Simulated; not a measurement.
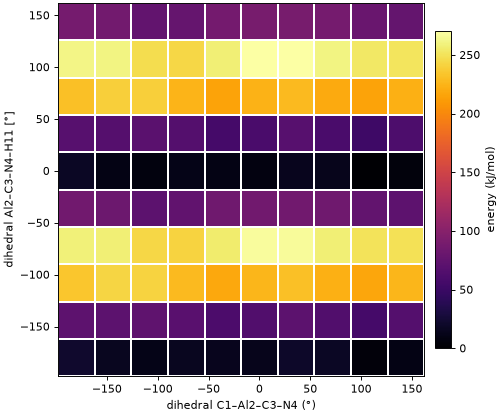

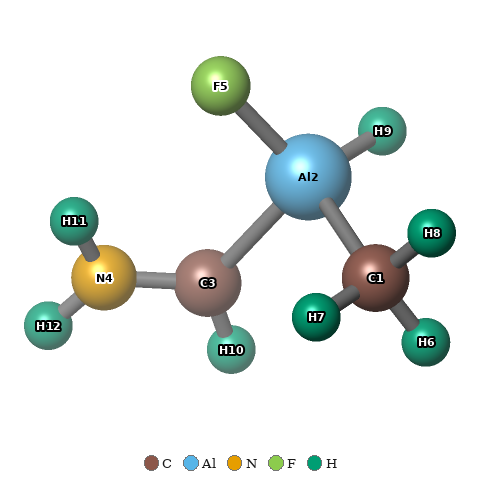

Energy landscape of C2H7AlFN. 
- The first coordinate is: dihedral C1–Al2–C3–N4; the second: dihedral Al2–C3–N4–H11.
- Nothing is relaxed (all other coordinates rigid).
- Grid: 10 × 10 points.
- Points are written as (first, second).
- All energies are given in kJ/mol relative to the lowest grid point.
- The dihedral twists a double bond; near 90° a spin-restricted reference is unreliable.
- The calculation used RKS PBE0-D4/def2-SVP.

In the figure: one coloured cell a grid point. The second picture is the structure at the lowest point.

Q: Summarise what can be read from the map.

A: The lowest grid point is at (108°, 0°). Some other grid points that lie below all their computed neighbours, which need not make them true minima: (108°, −180°) (5 kJ/mol higher); (−108°, 0°) (7 kJ/mol higher); (0°, 0°) (8 kJ/mol higher). The highest grid point, (0°, 108°), lies 271 kJ/mol above the lowest.

Time for the 100 points that were run: 10 min on 1 thread of Arm Neoverse V2 (shared host).
